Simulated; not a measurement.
# Run report: C₂H₅Cl₃OSi, molecular dynamics (part 2 of 2)

Continued. System: C₂H₅Cl₃OSi. Method: RKS BLYP-d3bjatm/def2-SVP. The geometry comes from this level: PBE0-D4/def2-TZVP.

Geometry of the input (Å):
```
C  0.6093  1.6524  0.8705
C  -0.3197  0.5648  0.4009
O  0.4376  -0.4090  -0.3164
Si -0.1374  -1.7450  -1.0001
Cl -1.0145  -2.9522  0.3814
Cl 1.4195  -2.7029  -1.8558
Cl -1.5329  -1.3003  -2.4108
H  1.3793  1.2439  1.5272
H  0.0477  2.4090  1.4231
H  1.0979  2.1343  0.0220
H  -1.0957  0.9703  -0.2569
H  -0.8143  0.0797  1.2491
```

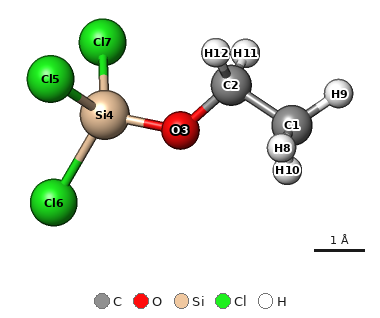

**Figure 1.** The geometry at step 14 of the log (ball-and-stick view, seen at a tilt; atoms are numbered from 1 in the order of the input).

Trajectory as extended XYZ, continued:
```
12
Properties=species:S:1:pos:R:3:forces:R:3 step=7 time_fs=14.0 energy=-49634.09306 temperature=394.6
C     0.7129    1.6845    0.9208   -1.2438  -0.4371   0.3783
C    -0.3170    0.6561    0.4427   -1.7549  -0.6191  -1.5540
O     0.4627   -0.3789   -0.2534   -0.2291  -0.3994  -0.4087
Si   -0.1256   -1.7630   -0.9831   -0.1936   0.8700  -0.3880
Cl   -1.0160   -2.9678    0.4236   -0.1384  -0.2342   0.2451
Cl    1.4145   -2.7922   -1.9150   -0.1618   0.2729   0.1906
Cl   -1.6078   -1.2712   -2.4282    0.5553  -0.1262   0.4928
H     1.3628    1.2856    1.6873    0.3266  -0.6030   0.7642
H     0.2605    2.5891    1.3211   -0.4563   0.5176   0.2022
H     1.3779    1.9582    0.1343    0.6404   0.3973  -1.3665
H    -1.1868    1.0548   -0.3426    2.0604  -0.4425   1.6483
H    -0.9193    0.1007    1.2361    0.5950   0.8038  -0.2043
12
Properties=species:S:1:pos:R:3:forces:R:3 step=8 time_fs=16.0 energy=-49633.94855 temperature=419.3
C     0.7088    1.6741    0.9231    1.7351   1.0055  -0.1435
C    -0.3089    0.6759    0.4456   -2.5139  -2.2630  -0.9401
O     0.4604   -0.3818   -0.2408   -0.0133  -0.3297  -0.6472
Si   -0.1251   -1.7597   -0.9782   -0.1804   0.7769  -0.5228
Cl   -1.0154   -2.9710    0.4277   -0.1187  -0.2025   0.2052
Cl    1.4122   -2.8017   -1.9261   -0.2888   0.3782   0.2913
Cl   -1.6152   -1.2694   -2.4314    0.6441  -0.1413   0.5938
H     1.3600    1.2753    1.7423   -0.3584  -0.1840  -0.2037
H     0.2947    2.6279    1.3271   -0.2104  -0.2404  -0.2610
H     1.4964    1.9523    0.0872   -1.5628  -0.4579   1.0056
H    -1.1465    1.0604   -0.3152    1.6434  -0.2007   1.2114
H    -0.9570    0.0177    1.2115    1.2242   1.8588  -0.5890
12
Properties=species:S:1:pos:R:3:forces:R:3 step=9 time_fs=18.0 energy=-49633.79197 temperature=358.6
C     0.7060    1.6659    0.9256    2.7529   1.5641   0.2694
C    -0.3104    0.6873    0.4443   -0.4831  -3.4816   0.8005
O     0.4577   -0.3878   -0.2291    0.1966  -0.2739  -0.8265
Si   -0.1263   -1.7539   -0.9715   -0.1374   0.5022  -0.7582
Cl   -1.0138   -2.9747    0.4316   -0.1106  -0.1762   0.1737
Cl    1.4106   -2.8130   -1.9383   -0.4549   0.5127   0.4147
Cl   -1.6234   -1.2667   -2.4336    0.7206  -0.1501   0.6876
H     1.3382    1.2520    1.7820   -0.6097   0.1409  -0.7147
H     0.3171    2.6648    1.3149   -0.0199  -0.8783  -0.5196
H     1.5548    1.9188    0.0641   -2.1881  -0.5883   1.6544
H    -1.0410    1.0521   -0.2468   -0.6907   0.8495  -1.0057
H    -0.9517   -0.0038    1.1686    1.0244   1.9791  -0.1756
12
Properties=species:S:1:pos:R:3:forces:R:3 step=10 time_fs=20.0 energy=-49633.81422 temperature=456.0
C     0.7113    1.6635    0.9259    2.1010   0.9171   0.5383
C    -0.3115    0.6866    0.4451    2.2808  -3.3766   1.8362
O     0.4547   -0.3936   -0.2183    0.4082  -0.2756  -0.9299
Si   -0.1290   -1.7471   -0.9653   -0.0906   0.1522  -1.0091
Cl   -1.0108   -2.9782    0.4359   -0.1051  -0.1488   0.1411
Cl    1.4099   -2.8255   -1.9507   -0.6321   0.6619   0.5434
Cl   -1.6312   -1.2617   -2.4349    0.7903  -0.1579   0.7693
H     1.2897    1.2279    1.7893   -0.2710   0.2083  -0.3602
H     0.3404    2.6750    1.2714   -0.1008  -0.7162  -0.3556
H     1.5347    1.8446    0.1029   -1.5046  -0.2437   1.0257
H    -0.9512    1.0713   -0.2249   -2.8092   1.8597  -3.1000
H    -0.9034    0.0333    1.1249   -0.0669   1.1196   0.9008
12
Properties=species:S:1:pos:R:3:forces:R:3 step=11 time_fs=22.0 energy=-49633.98961 temperature=569.3
C     0.7242    1.6647    0.9310   -0.7280  -0.6765   1.9631
C    -0.3015    0.6763    0.4513    0.7287   0.5882  -2.9621
O     0.4513   -0.3985   -0.2067    0.5118  -0.2405  -0.8345
Si   -0.1315   -1.7406   -0.9619   -0.1154  -0.2143  -1.1774
Cl   -1.0059   -2.9828    0.4403   -0.0762  -0.0956   0.0759
Cl    1.4100   -2.8368   -1.9643   -0.7854   0.8068   0.6588
Cl   -1.6389   -1.2556   -2.4353    0.8675  -0.1654   0.8407
H     1.2346    1.2037    1.7868    0.2694   0.1241   0.4525
H     0.3562    2.6572    1.2156   -0.3615   0.1924   0.0577
H     1.4611    1.7523    0.1888    1.3571   0.4028  -1.6656
H    -0.9639    1.1616   -0.3166    0.0077  -0.3345   0.3080
H    -0.8533    0.1041    1.1222   -1.6757  -0.3874   2.2829
12
Properties=species:S:1:pos:R:3:forces:R:3 step=12 time_fs=24.0 energy=-49633.74447 temperature=457.4
C     0.7371    1.6647    0.9468   -2.2865  -1.6503   2.1205
C    -0.2890    0.6685    0.4473   -0.9822   1.2946  -2.8709
O     0.4483   -0.4019   -0.1986    0.4020  -0.1187  -0.6021
Si   -0.1343   -1.7358   -0.9619   -0.1877  -0.5646  -1.2657
Cl   -0.9991   -2.9889    0.4458   -0.0266  -0.0148  -0.0189
Cl    1.4100   -2.8478   -1.9782   -0.9106   0.9368   0.7541
Cl   -1.6468   -1.2494   -2.4345    0.9333  -0.1758   0.8938
H     1.1934    1.1813    1.7971    0.6028   0.0749   1.0418
H     0.3455    2.6374    1.1702   -0.4406   0.9611   0.3069
H     1.4365    1.6721    0.2188    2.9074   0.6121  -2.9294
H    -0.9737    1.2428   -0.3887    0.9868  -1.4793   1.7341
H    -0.8616    0.1547    1.2006   -0.9979   0.1239   0.8357
12
Properties=species:S:1:pos:R:3:forces:R:3 step=13 time_fs=26.0 energy=-49633.86294 temperature=550.1
C     0.7438    1.6596    0.9701    0.7445  -1.2350  -1.5116
C    -0.2783    0.6656    0.4330   -2.2034   0.8166  -0.3830
O     0.4458   -0.4020   -0.1962    0.2516  -0.2127  -0.4646
Si   -0.1386   -1.7337   -0.9644   -0.2129  -0.8047  -1.2479
Cl   -0.9915   -2.9958    0.4526    0.0220   0.0765  -0.1273
Cl    1.4087   -2.8594   -1.9896   -1.0082   1.0411   0.8212
Cl   -1.6529   -1.2416   -2.4345    0.9628  -0.1890   0.9226
H     1.1797    1.1683    1.8441    0.4298   0.4184   0.5879
H     0.3072    2.6563    1.1367    0.1812   0.0910   0.1678
H     1.5267    1.6131    0.1308   -0.4950   0.7869   1.0088
H    -0.9496    1.2631   -0.3875    0.9120  -1.5648   1.6119
H    -0.9078    0.2003    1.3040    0.4158   0.7756  -1.3858
12
Properties=species:S:1:pos:R:3:forces:R:3 step=14 time_fs=28.0 energy=-49633.65250 temperature=405.8
C     0.7491    1.6491    0.9887    1.6477  -0.5585  -1.9676
C    -0.2731    0.6656    0.4172   -1.3985   0.1885   2.0415
O     0.4435   -0.4025   -0.1946    0.1673  -0.5462  -0.4628
Si   -0.1433   -1.7353   -0.9689   -0.1523  -0.8734  -1.1087
Cl   -0.9842   -3.0043    0.4589    0.0545   0.1523  -0.2292
Cl    1.4068   -2.8708   -1.9988   -1.0769   1.1112   0.8578
Cl   -1.6570   -1.2335   -2.4331    0.9530  -0.2011   0.9178
H     1.1995    1.1715    1.9127   -0.1453   0.8702  -0.5184
H     0.2669    2.6828    1.1163    0.8690  -1.0344   0.0763
H     1.5982    1.5823    0.0774   -1.6099   0.9082   2.3459
H    -0.8937    1.2150   -0.3307   -0.1805  -0.4795   0.1000
H    -0.9411    0.2771    1.3496    0.8720   0.4626  -2.0527
12
Properties=species:S:1:pos:R:3:forces:R:3 step=15 time_fs=30.0 energy=-49633.60060 temperature=389.4
C     0.7566    1.6369    1.0017    1.6431  -0.3880  -1.8322
C    -0.2716    0.6629    0.4096    1.1612  -0.9621   4.4035
O     0.4409   -0.4056   -0.1922    0.2196  -1.0147  -0.4745
Si   -0.1466   -1.7400   -0.9725   -0.0598  -0.8193  -0.9585
Cl   -0.9770   -3.0131    0.4642    0.0620   0.1894  -0.2967
Cl    1.4040   -2.8804   -2.0083   -1.1207   1.1510   0.8792
Cl   -1.6611   -1.2256   -2.4298    0.9389  -0.2192   0.9079
H     1.2245    1.1993    1.9508   -0.4674   0.7572  -0.8387
H     0.2654    2.6656    1.1101    0.8646  -0.9097   0.1127
H     1.6002    1.5775    0.1148   -1.4014   0.8941   2.1140
H    -0.8402    1.1337   -0.2862   -2.2803   1.6848  -2.6736
H    -0.9368    0.3723    1.3174    0.4402  -0.3634  -1.3431
12
Properties=species:S:1:pos:R:3:forces:R:3 step=16 time_fs=32.0 energy=-49633.93016 temperature=538.8
C     0.7718    1.6253    1.0096   -0.0589  -0.6041  -0.8801
C    -0.2642    0.6534    0.4178    1.0167   1.2030   0.2634
O     0.4401   -0.4133   -0.1916    0.3078  -1.3040  -0.3038
Si   -0.1503   -1.7447   -0.9766    0.0265  -0.8340  -0.8286
Cl   -0.9704   -3.0215    0.4688    0.0602   0.2148  -0.3546
Cl    1.4008   -2.8883   -2.0180   -1.1554   1.1770   0.8928
Cl   -1.6636   -1.2190   -2.4249    0.9088  -0.2301   0.8775
H     1.2386    1.2557    1.9462   -0.2829   0.0753   0.0083
H     0.3014    2.6148    1.1114    0.2178   0.2675   0.2057
H     1.5427    1.5984    0.2330    0.6308   0.7309  -0.1054
H    -0.8715    1.1046   -0.3503   -0.5367   0.7705  -0.6980
H    -0.9116    0.4537    1.2420   -1.1348  -1.4668   0.9228
12
Properties=species:S:1:pos:R:3:forces:R:3 step=17 time_fs=34.0 energy=-49633.49613 temperature=376.3
C     0.7898    1.6145    1.0158   -3.3578  -1.0678   1.3198
C    -0.2506    0.6470    0.4272    0.3117   2.3089  -2.8662
O     0.4381   -0.4278   -0.1944    0.3292  -1.1183  -0.0183
Si   -0.1529   -1.7511   -0.9836    0.0519  -0.9380  -0.7201
Cl   -0.9633   -3.0293    0.4717    0.0552   0.2259  -0.4050
Cl    1.3982   -2.8948   -2.0257   -1.1661   1.1783   0.8830
Cl   -1.6634   -1.2142   -2.4178    0.8484  -0.2345   0.8059
H     1.2498    1.3157    1.9406    0.0485  -0.5931   1.0793
H     0.3422    2.5744    1.1140   -0.5397   1.4530   0.3044
H     1.5137    1.6429    0.3427    4.0242   0.6128  -3.5823
H    -0.9205    1.1019   -0.4387    1.1460  -0.0866   1.3934
H    -0.9301    0.4806    1.1979   -1.7515  -1.7405   1.8061
12
Properties=species:S:1:pos:R:3:forces:R:3 step=18 time_fs=36.0 energy=-49633.90594 temperature=597.4
C     0.8017    1.6012    1.0278    0.6113  -0.0396  -1.3360
C    -0.2358    0.6489    0.4276   -1.6160   1.3016  -1.4786
O     0.4341   -0.4479   -0.2010    0.3887  -0.5523   0.2677
Si   -0.1520   -1.7608   -0.9892   -0.0079  -1.0691  -0.7323
Cl   -0.9548   -3.0340    0.4728    0.0279   0.1809  -0.4023
Cl    1.3950   -2.8989   -2.0319   -1.1356   1.1389   0.8520
Cl   -1.6599   -1.2116   -2.4101    0.7743  -0.2403   0.7243
H     1.2728    1.3451    1.9834   -0.2436  -0.5871   0.4008
H     0.3655    2.5845    1.1279   -0.4626   0.8722   0.2172
H     1.6492    1.7157    0.3126   -0.1647  -0.0030  -0.0029
H    -0.9102    1.1020   -0.4712    1.3952  -0.1598   1.8194
H    -1.0081    0.4375    1.2211    0.4328  -0.8423  -0.3293
12
Properties=species:S:1:pos:R:3:forces:R:3 step=19 time_fs=38.0 energy=-49633.72879 temperature=529.7
C     0.8202    1.5866    1.0351    1.9944   2.0938  -1.0903
C    -0.2277    0.6543    0.4236   -1.6616  -0.1467  -0.0447
O     0.4319   -0.4698   -0.2078    0.4817   0.0716   0.4723
Si   -0.1489   -1.7715   -0.9935   -0.0738  -1.1790  -0.7836
Cl   -0.9464   -3.0365    0.4736   -0.0151   0.1056  -0.3678
Cl    1.3915   -2.9021   -2.0366   -1.0797   1.0728   0.8059
Cl   -1.6540   -1.2115   -2.4025    0.6857  -0.2412   0.6360
H     1.2891    1.3513    2.0442   -0.6417  -0.3897  -0.8240
H     0.3712    2.6327    1.1522    0.1892  -0.9211  -0.0124
H     1.7801    1.8044    0.2821   -2.2437  -0.7772   1.4865
H    -0.8347    1.1008   -0.4435    0.6475   0.2303   1.0462
H    -1.0717    0.3590    1.2318    1.7169   0.0810  -1.3241
12
Properties=species:S:1:pos:R:3:forces:R:3 step=20 time_fs=40.0 energy=-49633.56682 temperature=507.6
C     0.8467    1.5768    1.0371    1.3447   3.1103  -0.5161
C    -0.2233    0.6577    0.4182    0.3477  -1.8925   2.1331
O     0.4325   -0.4906   -0.2126    0.5918   0.4720   0.4632
Si   -0.1456   -1.7835   -1.0003   -0.0786  -1.1480  -0.7399
Cl   -0.9372   -3.0384    0.4731   -0.0702   0.0173  -0.3192
Cl    1.3866   -2.9073   -2.0397   -1.0008   0.9918   0.7386
Cl   -1.6471   -1.2128   -2.3950    0.5786  -0.2374   0.5276
H     1.2710    1.3412    2.0682   -0.4815  -0.3409  -0.9903
H     0.3791    2.6638    1.1709    0.4723  -1.8167  -0.1168
H     1.8213    1.8769    0.3099   -2.4007  -1.2510   1.4482
H    -0.7341    1.0983   -0.3845   -1.1197   1.4329  -1.3983
H    -1.0734    0.2848    1.1954    1.8165   0.6623  -1.2302
```

Key numbers:

| quantity | value |
| --- | --- |
| outcome | finished |
| mean temperature over the second half | 489 K |
| trajectory | 20 steps, 40 fs |
| ensemble | nvt_langevin |
| temperature in the input | 700 K |
| time step | 2 fs |
| potential energy (last step) | −49633.5672 eV |
| mean-field energy (last step) | −49632.7917 eV |
| dispersion energy (last step) | −0.7755 eV |
| SCF solution under orbital rotations (last step) | stable |
| largest force (length of the vector) (last step) | 3.428 eV/Å |
| dipole moment (last step) | 2.72 D |
| hardware | 4 threads of Arm Neoverse V1, 23 GiB of memory available, shared host |
| wall time | 48 s (CPU time 3.1 min) |
| peak memory | 0.64 GiB |

Notes:

So short a trajectory is not equilibrated. The logged temperature at the start can lie below the typed one, since it is counted over all degrees of freedom. The mean temperature stays far from the 700 K of the thermostat over the second half: the run isn't equilibrated.
